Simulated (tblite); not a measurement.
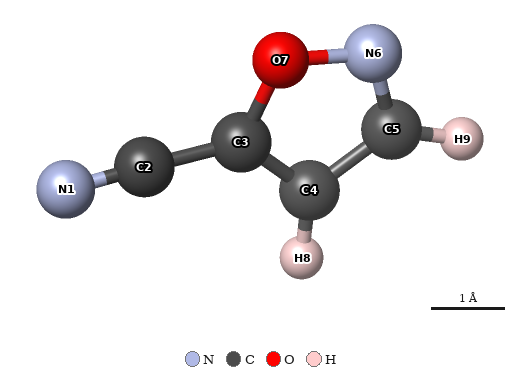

Fig. 1: The starting structure (ball-and-stick view, seen at a tilt; atoms are numbered from 1 in the order of the input).

**Run report: C$_{4}$H$_{2}$N$_{2}$O, molecular dynamics**

C$_{4}$H$_{2}$N$_{2}$O, computed with GFN2-xTB Langevin dynamics, gas phase (tblite 0.8.0).

The input:
```
{"job": {"kind": "md", "xc": "GFN2-xTB", "basis": "xTB", "temperature": 600, "steps": 2000, "every": 50}, "charge": 0, "multiplicity": 1}
N      3.173656     0.084106    -0.126199
C      2.035933     0.154075    -0.015947
C      0.634763     0.202234     0.094564
C     -0.324865    -0.645212    -0.411101
C     -1.529102    -0.065884     0.039328
N     -1.292946     1.010902     0.737484
O      0.032226     1.190367     0.781414
H     -0.182424    -1.525747    -1.000854
H     -2.533680    -0.398846    -0.123868
```

The first line tells a small driver script what to run in tblite; the rest is the geometry in Å.

Launch command:
```bash
OMP_NUM_THREADS=1 python <driver script> task.json out
```

What the program printed:
```
t/fs     T/K      E/eV
    0.0   558.2   -527.76393
   25.0   472.1   -527.27054
   50.0   522.3   -527.14323
   75.0   580.4   -526.99771
  100.0   638.6   -527.12864
  125.0   567.7   -527.19890
  150.0   468.2   -526.91884
  175.0   839.6   -527.09120
  200.0   841.8   -527.08759
  225.0   964.2   -527.18470
  250.0   818.9   -527.06260
  275.0   725.6   -526.75962
  300.0   550.3   -526.49413
  325.0   914.4   -526.96844
  350.0   672.1   -526.93954
  375.0   735.8   -527.04446
  400.0   752.2   -526.91442
  425.0  1018.4   -526.84918
  450.0  1030.6   -526.72298
  475.0   896.2   -526.72281
  500.0   877.6   -526.71688
  525.0   602.7   -526.25477
  550.0  1105.6   -527.00963
  575.0   613.6   -526.57122
  600.0   834.9   -527.05238
  625.0   681.6   -527.00513
  650.0   575.5   -526.82399
  675.0   877.8   -526.85480
  700.0   791.8   -526.66980
  725.0   797.0   -527.05546
  750.0   772.3   -527.25702
  775.0   729.9   -527.04078
  800.0   733.3   -527.15988
  825.0   555.0   -527.13853
  850.0   621.6   -526.79412
  875.0   829.5   -526.64098
  900.0   937.7   -527.00436
  925.0   769.5   -526.98206
  950.0   715.6   -526.80613
  975.0   895.5   -527.18130
 1000.0   786.3   -527.01945
```

Trajectory as extended XYZ (Å, eV, eV/Å), 23 of the 41 frames kept, from step=0 to step=40:
```
9
Properties=species:S:1:pos:R:3:forces:R:3 step=0 time_fs=0.0 energy=-527.76393 temperature=558.2
N     3.1737    0.0841   -0.1262   -0.0029   0.0008   0.0009
C     2.0359    0.1541   -0.0159    0.0034  -0.0015  -0.0019
C     0.6348    0.2022    0.0946    0.0011  -0.0003   0.0015
C    -0.3249   -0.6452   -0.4111    0.0004   0.0002  -0.0012
C    -1.5291   -0.0659    0.0393    0.0009  -0.0004   0.0013
N    -1.2929    1.0109    0.7375   -0.0013  -0.0010  -0.0009
O     0.0322    1.1904    0.7814   -0.0016   0.0001  -0.0005
H    -0.1824   -1.5257   -1.0009   -0.0006   0.0008   0.0006
H    -2.5337   -0.3988   -0.1239    0.0007   0.0012   0.0003
9
Properties=species:S:1:pos:R:3:forces:R:3 step=2 time_fs=50.0 energy=-527.14323 temperature=522.3
N     3.1574   -0.0286    0.1319    2.1362  -0.1031   0.0412
C     2.0597    0.2122    0.0098   -1.6293  -0.3799  -0.1815
C     0.6620    0.2238    0.0114   -1.4236   0.8892  -0.4861
C    -0.3214   -0.4565   -0.6650   -0.2855  -0.4192   0.7542
C    -1.5620   -0.0545    0.0236    0.7852  -1.2836  -4.1745
N    -1.3488    0.9128    0.7869    2.4259   2.0046   1.8285
O     0.0778    1.1288    0.8096   -2.1213  -0.3299   0.9746
H    -0.1622   -1.1198   -1.4940   -0.2115  -0.2161   0.2660
H    -2.5195   -0.2627   -0.4624    0.3240  -0.1619   0.9777
9
Properties=species:S:1:pos:R:3:forces:R:3 step=4 time_fs=100.0 energy=-527.12864 temperature=638.6
N     3.1303    0.0066    0.4634    0.7344  -0.0521  -0.1515
C     2.0402    0.0892    0.1382   -0.9499  -0.0170   0.2496
C     0.6360    0.1871    0.0046    0.9284   0.4057  -0.0436
C    -0.2645   -0.2400   -0.9294   -1.2902   1.0460   2.0946
C    -1.4944    0.1629   -0.3458   -0.5126   1.3462  -0.2405
N    -1.2706    0.8442    0.7308   -1.7351   0.3863   1.0168
O    -0.0198    0.8742    0.9876    2.2078  -0.6461   0.2871
H    -0.2504   -0.5040   -1.9008    0.7103  -1.3719  -2.3764
H    -2.5104    0.3829   -0.6094   -0.0931  -1.0971  -0.8360
9
Properties=species:S:1:pos:R:3:forces:R:3 step=5 time_fs=125.0 energy=-527.19890 temperature=567.7
N     3.1576    0.0273    0.5019   -1.5446   0.0821  -0.6013
C     2.0383    0.0699    0.2163    0.1265  -0.3776   0.2861
C     0.5854    0.1419    0.0339    4.2883   0.1829   1.7221
C    -0.2271   -0.1850   -0.9633   -2.0901  -1.1893  -1.8787
C    -1.4792    0.3026   -0.5115   -1.0955   1.5723   1.8265
N    -1.3563    0.8912    0.7131    1.3502  -1.4512  -2.0578
O     0.0172    0.7434    1.0611   -2.9095   0.5552  -0.8700
H    -0.1027   -0.8549   -1.8276    0.2200   0.8902   0.5968
H    -2.4801    0.3630   -1.0475    1.6546  -0.2646   0.9761
9
Properties=species:S:1:pos:R:3:forces:R:3 step=7 time_fs=175.0 energy=-527.09120 temperature=839.6
N     3.1793    0.1598    0.3209    1.0042  -0.2751  -0.1435
C     2.0480    0.0369    0.2832   -1.8762   0.7730   0.9286
C     0.6262    0.1748    0.2576    0.3607  -1.7260  -1.5973
C    -0.1029   -0.2395   -0.8873    0.7993   0.5130  -0.3328
C    -1.4063    0.2276   -0.6247    1.1014   2.1529   1.9101
N    -1.3703    0.8844    0.6082   -2.3917  -1.8792  -3.0158
O    -0.2203    0.7162    1.1381    2.1554   0.4247   0.2855
H     0.4034   -0.6679   -1.8136   -1.1721   0.5512   1.5559
H    -2.2115    0.4430   -1.3085    0.0190  -0.5345   0.4093
9
Properties=species:S:1:pos:R:3:forces:R:3 step=9 time_fs=225.0 energy=-527.18470 temperature=964.2
N     3.1215    0.0241    0.2781    3.7384  -0.2921  -0.0135
C     2.0035   -0.0584    0.3189   -2.0468   0.5577   0.3434
C     0.6594    0.1969    0.2140   -1.5453  -1.1112  -3.1193
C    -0.0672    0.0398   -0.9939   -1.4750   0.6954   0.4586
C    -1.3894    0.4797   -0.5735    1.0320  -1.6440  -0.9966
N    -1.3808    0.7642    0.6694   -0.4662   0.4020   1.8950
O    -0.1574    0.5807    1.1620   -0.0820   0.7450   1.0534
H     0.0605   -0.2448   -2.0467    0.6970   0.1251   1.1085
H    -2.3669    0.2870   -0.9660    0.1479   0.5221  -0.7294
9
Properties=species:S:1:pos:R:3:forces:R:3 step=11 time_fs=275.0 energy=-526.75962 temperature=725.6
N     3.0595   -0.3164    0.2983   -1.5646   0.6129  -0.3294
C     1.9693    0.0253    0.0957    2.9131  -0.8724  -0.2186
C     0.6350    0.3477   -0.0857   -0.0288  -1.3253   1.1419
C    -0.2170    0.4423   -1.1461   -2.9489   1.1000   5.9719
C    -1.5257    0.6984   -0.3018    1.7670  -0.1412  -1.6883
N    -1.2402    0.6304    0.9594   -1.0171  -0.4354  -0.3801
O     0.0427    0.2793    1.1766   -0.8606   1.6372  -2.1764
H     0.0763    0.2365   -2.0805    0.2126  -0.0811  -2.9274
H    -2.5435    0.9801   -0.6878    1.5274  -0.4948   0.6064
9
Properties=species:S:1:pos:R:3:forces:R:3 step=13 time_fs=325.0 energy=-526.96844 temperature=914.4
N     3.0202   -0.3912   -0.0827    1.4977  -0.8281  -0.0262
C     1.9334   -0.0763   -0.1342   -0.8735   1.7125  -0.6558
C     0.6357    0.4836   -0.0812    1.3658  -1.1523   0.0446
C    -0.3923    0.7726   -0.9189   -1.2274  -0.5929  -1.6871
C    -1.5595    0.6417   -0.0946    4.6298   0.0911   2.0208
N    -1.1198    0.3895    1.1744   -2.6057   0.6438  -1.7961
O     0.1831    0.2907    1.1556   -0.5951  -0.0772   0.3915
H    -0.4347    0.8812   -2.0401    0.3607   0.0193   1.6837
H    -2.4274    0.9072   -0.5463   -2.5523   0.1837   0.0245
9
Properties=species:S:1:pos:R:3:forces:R:3 step=15 time_fs=375.0 energy=-527.04446 temperature=735.8
N     3.0677   -0.3373   -0.5039   -1.7939   0.3550   0.0007
C     1.9433   -0.1012   -0.3541    0.4405  -0.0999   0.6029
C     0.5767    0.2427   -0.0074    1.0016   0.3384  -2.5117
C    -0.3582    0.9001   -0.8284   -1.1144   0.4997   0.6819
C    -1.4495    0.9885    0.1747   -1.3152   0.6824  -1.9771
N    -1.1457    0.4786    1.3225    0.3480  -0.5204  -0.6977
O     0.0970   -0.0447    1.1943    0.0962   0.4535   0.5174
H    -0.3724    1.3612   -1.9544    0.2661  -1.4447   3.1967
H    -2.5368    1.3255    0.0207    2.0711  -0.2641   0.1869
9
Properties=species:S:1:pos:R:3:forces:R:3 step=16 time_fs=400.0 energy=-526.91442 temperature=752.2
N     2.9518   -0.2246   -0.7462   -5.1266  -0.2880   1.5834
C     1.8072   -0.2248   -0.3926    6.4258  -0.1033  -2.1558
C     0.5159    0.0677   -0.0288   -0.0069   1.8504  -1.7156
C    -0.2906    0.9964   -0.7140   -1.7512  -0.8999   2.8492
C    -1.3473    1.1738    0.3016    4.4490  -2.6817  -1.3491
N    -1.0622    0.4525    1.3467   -0.1575   0.4841   1.0177
O     0.1140   -0.1340    1.1970   -0.7351  -1.1041   0.4949
H    -0.2912    1.3838   -1.6920    0.2760   0.1199  -0.4626
H    -2.0947    1.7696    0.5319   -3.3735   2.6227  -0.2620
9
Properties=species:S:1:pos:R:3:forces:R:3 step=18 time_fs=450.0 energy=-526.72298 temperature=1030.6
N     2.7067   -0.3842   -1.1069    6.0320  -0.7170  -3.3070
C     1.7556   -0.3525   -0.5532   -5.6458   0.6745   3.0046
C     0.5299    0.0778   -0.0262    0.0495   1.7647   0.6671
C    -0.1584    1.2264   -0.4975    1.9620  -0.2508   0.2097
C    -1.1551    1.3062    0.4926   -1.6788   2.9926  -1.0254
N    -1.0855    0.4573    1.4707    1.5561   0.0143  -0.8510
O     0.0820   -0.2500    1.1996   -1.3831  -0.6699  -0.6982
H     0.2738    2.0677   -1.1810   -1.3578  -2.1675   0.9630
H    -1.8638    2.1818    0.3228    0.4658  -1.6408   1.0372
9
Properties=species:S:1:pos:R:3:forces:R:3 step=20 time_fs=500.0 energy=-526.71688 temperature=877.6
N     2.4307   -0.8407   -1.3620   -1.2816   2.2384   2.0481
C     1.7313   -0.1956   -0.6647    2.0591  -3.6901  -3.0359
C     0.5652    0.1948   -0.0611   -0.8333   1.6965   1.6900
C    -0.0797    1.3848   -0.3361   -0.9019   1.7103   1.9803
C    -1.0908    1.5047    0.7329    0.9634  -0.4612   1.0740
N    -0.9414    0.4811    1.5534    0.4587  -0.4145  -1.0327
O     0.0740   -0.3689    1.0840   -1.3595   1.6572  -0.6340
H     0.3157    2.3147   -0.7600   -0.4574  -1.0598  -0.6776
H    -1.7828    2.3429    1.1487    1.3526  -1.6768  -1.4122
9
Properties=species:S:1:pos:R:3:forces:R:3 step=22 time_fs=550.0 energy=-527.00963 temperature=1105.6
N     2.0463   -1.1558   -1.5028   -0.0727   0.8161   0.1393
C     1.4525   -0.3581   -0.9226   -0.2459  -1.0055  -0.0206
C     0.5150    0.3255   -0.0980    2.5302   0.4013  -1.6633
C    -0.0067    1.5787   -0.1900   -1.5065   1.2024   0.8044
C    -0.8898    1.5780    0.9085    0.8775  -2.2644   2.7217
N    -0.6872    0.4359    1.7413   -0.0991   3.5616  -3.9679
O     0.2223   -0.2353    1.0188   -0.9264  -2.2353   2.1271
H     0.2203    2.4609   -0.7787   -0.3122  -0.7775  -0.2239
H    -1.5565    2.3277    1.2490   -0.2450   0.3012   0.0831
9
Properties=species:S:1:pos:R:3:forces:R:3 step=24 time_fs=600.0 energy=-527.05238 temperature=834.9
N     1.9194   -1.1510   -1.7403    1.1533  -1.2271  -1.4943
C     1.3406   -0.5372   -0.9917   -1.7047   1.9939   2.3062
C     0.5585    0.2514   -0.0835   -0.0141   1.5459   1.1617
C     0.0392    1.5957   -0.2070   -1.9276  -3.9939   1.8608
C    -0.8510    1.6381    0.9755    2.0044  -1.5795  -0.0874
N    -0.5983    0.6170    1.7975    0.1330   0.6395  -1.6043
O     0.2755   -0.2393    1.2006   -0.4075   1.5567  -1.7167
H    -0.1763    2.0386   -1.1414    0.3919   0.6520  -0.2693
H    -1.6589    2.2753    1.2731    0.3714   0.4124  -0.1568
9
Properties=species:S:1:pos:R:3:forces:R:3 step=25 time_fs=625.0 energy=-527.00513 temperature=681.6
N     1.8470   -1.0875   -1.8051   -1.9273   1.3553   2.1061
C     1.2132   -0.5446   -0.9773    3.2616  -2.3011  -2.9712
C     0.6292    0.2120   -0.0051   -2.7635   1.9060   0.1846
C    -0.0831    1.4082   -0.3072    1.2028  -1.1911   2.6229
C    -0.7207    1.6535    1.0059    0.9746   1.1895  -3.5970
N    -0.5794    0.7199    1.8338    1.8293  -2.2747   0.2843
O     0.3079   -0.2445    1.2141   -1.3280   1.3929   0.4127
H     0.0773    2.1084   -1.1102   -0.2541  -0.4018   0.1267
H    -1.0801    2.6398    1.0953   -0.9954   0.3251   0.8309
9
Properties=species:S:1:pos:R:3:forces:R:3 step=27 time_fs=675.0 energy=-526.85480 temperature=877.8
N     1.5181   -0.9502   -2.0163    0.5651  -0.7812  -1.6046
C     1.0158   -0.5779   -1.0703    0.4820  -0.6413   0.9562
C     0.5471    0.0922    0.0316   -1.0413   1.4702  -0.9778
C     0.1477    1.3990   -0.2331   -0.7463   0.0055   2.7357
C    -0.3712    1.7401    1.1210    0.4841   0.0389  -3.5120
N    -0.4056    0.6813    1.8216   -0.9706   2.2538   3.8990
O     0.1897   -0.2565    1.2769    1.6700  -4.1508  -2.2175
H     0.0565    1.8704   -1.1950    0.3996   0.2314   0.4818
H    -0.5981    2.6360    1.5731   -0.8427   1.5736   0.2391
9
Properties=species:S:1:pos:R:3:forces:R:3 step=29 time_fs=725.0 energy=-527.05546 temperature=797.0
N     1.1158   -1.0943   -2.1804   -0.1906   0.1632  -0.0065
C     0.7078   -0.4855   -1.2992    0.0459   0.0920   0.3455
C     0.3450    0.2130   -0.1137   -0.1517   1.5345  -1.2781
C     0.0760    1.5949    0.0485    1.3140  -0.6731  -0.1302
C     0.0472    1.7981    1.4627   -1.6318  -1.8924  -1.6723
N    -0.0272    0.6115    1.9942    1.4686  -1.9761   0.9597
O     0.3106   -0.4516    1.0176   -1.2724   3.5024   2.0842
H     0.0583    2.3714   -0.6909    0.0657  -0.2137  -0.1960
H    -0.2388    2.6961    1.9991    0.3521  -0.5368  -0.1061
9
Properties=species:S:1:pos:R:3:forces:R:3 step=31 time_fs=775.0 energy=-527.04078 temperature=729.9
N     0.7959   -1.1499   -2.1873   -0.0241  -0.2465  -0.7228
C     0.4648   -0.3848   -1.4127   -0.2692   1.3961   2.2369
C     0.2563    0.4159   -0.1937    0.0079  -1.0008  -2.2843
C     0.0933    1.7079    0.1718   -0.2995   2.4008   1.1132
C     0.2225    1.5818    1.6303   -0.4756   2.4436  -0.3154
N     0.3288    0.3351    1.9881    0.2333   2.5397   1.6703
O     0.3697   -0.3181    0.9125    0.2843  -3.9219  -1.9505
H    -0.1704    2.7042   -0.3710    0.8168  -2.3077   0.9580
H     0.2685    2.4618    2.3228   -0.2741  -1.3032  -0.7054
9
Properties=species:S:1:pos:R:3:forces:R:3 step=33 time_fs=825.0 energy=-527.13853 temperature=555.0
N     0.2224   -0.6955   -2.5404   -0.0752   0.1641   1.4146
C     0.2929   -0.3610   -1.4370    0.6920   0.7221  -0.1061
C     0.4662    0.3029   -0.1622   -0.9506  -1.6729   0.7752
C     0.3029    1.6099    0.1829   -0.1325  -0.8978   2.7135
C     0.2864    1.5222    1.7070    0.9808   1.5639  -2.5330
N     0.4253    0.3179    2.1257    0.1947  -0.2074  -1.2177
O     0.5226   -0.5026    1.0395   -0.2814   1.7140  -1.2322
H     0.1424    2.5194   -0.3649    0.1879  -0.3558  -0.0545
H     0.4388    2.4723    2.2351   -0.6157  -1.0302   0.2402
9
Properties=species:S:1:pos:R:3:forces:R:3 step=35 time_fs=875.0 energy=-526.64098 temperature=829.5
N     0.1146   -0.2217   -2.5542   -0.0605  -0.5846  -0.3660
C     0.2612   -0.2347   -1.4173    0.1237   0.5619  -1.1319
C     0.4173    0.2076   -0.1242   -0.4252  -0.0404   0.5262
C     0.1330    1.4719    0.3112    2.2808   2.7560   1.5180
C     0.3331    1.4450    1.8231   -0.0823  -3.6666  -4.9717
N     0.5536    0.1365    1.9772    0.4164   1.5582   4.5428
O     0.6477   -0.5937    0.9255   -0.6531   0.2062  -0.7658
H     0.4453    2.3422   -0.3164   -1.3972  -0.6859   0.6070
H     0.3470    2.1917    2.5748   -0.2025  -0.1048   0.0415
9
Properties=species:S:1:pos:R:3:forces:R:3 step=36 time_fs=900.0 energy=-527.00436 temperature=937.7
N     0.1084   -0.2119   -2.6156   -0.2094  -0.3607  -2.3247
C     0.2153   -0.0173   -1.5092    0.2170  -0.1185   2.0396
C     0.2987    0.2701   -0.1489    0.9867   1.5078   1.7044
C     0.3075    1.5526    0.4186   -2.6444  -1.0086   1.7973
C     0.3465    1.2486    1.8600    1.2727   0.0026  -2.6249
N     0.6216   -0.0088    2.0602   -0.2076   0.6972  -0.4066
O     0.6182   -0.6027    0.8599   -0.3947  -0.3851  -0.7723
H    -0.2984    2.4491    0.2276    1.1263  -0.4852  -0.8435
H     0.4205    2.1047    2.4562   -0.1467   0.1506   1.4306
9
Properties=species:S:1:pos:R:3:forces:R:3 step=38 time_fs=950.0 energy=-526.80613 temperature=715.6
N     0.2684   -0.4167   -2.5819   -0.0478   0.6499   1.2034
C     0.2503    0.0480   -1.5260   -0.1387   0.6818   0.4188
C     0.2626    0.4775   -0.1169   -0.1338   3.6745  -2.0856
C     0.1878    1.7103    0.6939   -0.1906  -4.0631  -0.3775
C     0.3283    1.1111    2.0346    0.1126   2.3925  -2.7628
N     0.6227   -0.1056    1.8534    0.4684  -3.7184   2.7829
O     0.5647   -0.5329    0.6189    0.2467  -0.7375   1.1864
H     0.0464    2.6705    0.2867   -0.2366   0.5443   0.0887
H     0.3404    1.4180    3.0648   -0.0803   0.5761  -0.4542
9
Properties=species:S:1:pos:R:3:forces:R:3 step=40 time_fs=1000.0 energy=-527.01945 temperature=786.3
N     0.1152   -0.0842   -2.6124    0.3506   0.1743   1.1651
C     0.3132    0.1284   -1.4970   -0.2675   0.4201  -0.1820
C     0.4083    0.4527   -0.0781   -0.1033  -2.4348  -4.6798
C    -0.0959    1.4757    0.5797    0.8995   2.8911   2.8876
C     0.1866    1.0307    1.9418    0.5268  -0.0863  -0.0745
N     0.7446   -0.1891    1.9824   -1.6868   2.2552  -1.0308
O     0.7853   -0.5666    0.6518    0.6767  -0.3669   1.8996
H    -0.1399    2.5710    0.3337   -0.6411  -1.7054   0.0473
H     0.0139    1.7573    2.7452    0.2450  -1.1473  -0.0326
```

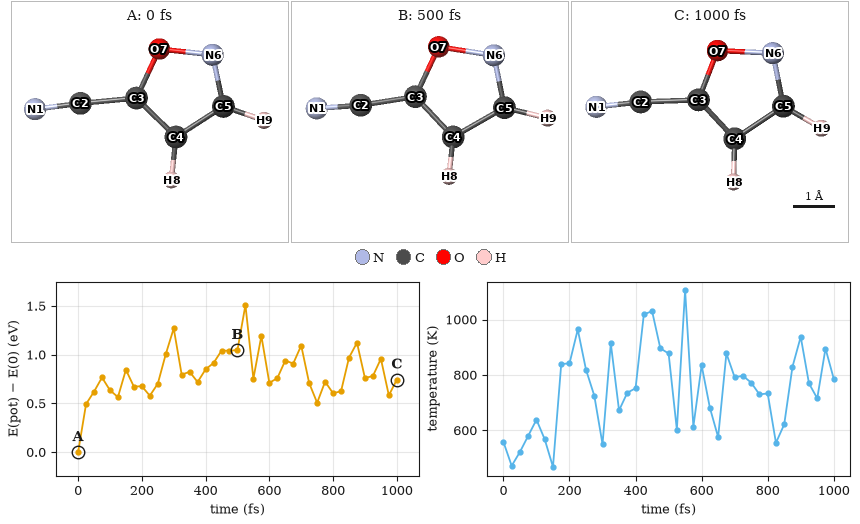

Fig. 2: Frames of the molecular dynamics (ball-and-stick, seen on its broad side) above the curves, on which the letters mark them. The trajectory kept here has 41 frames over 1000 fs. The temperature starts at 558 K, ranges from 468 to 1106 K and averages 767 K over the second half. The potential energy ends 0.744 eV above its first value. After an unweighted best fit of the last frame on the first, the root-mean-square displacement is 0.14 Å, and H8 has moved furthest (0.23 Å).

Key numbers:

- outcome: finished
- mean temperature over the second half: 767 K
- trajectory: 41 frames kept, 1000 fs
- hardware: 1 CPU thread, shared host
- wall time: 21 s
- peak memory: 0.19 GiB
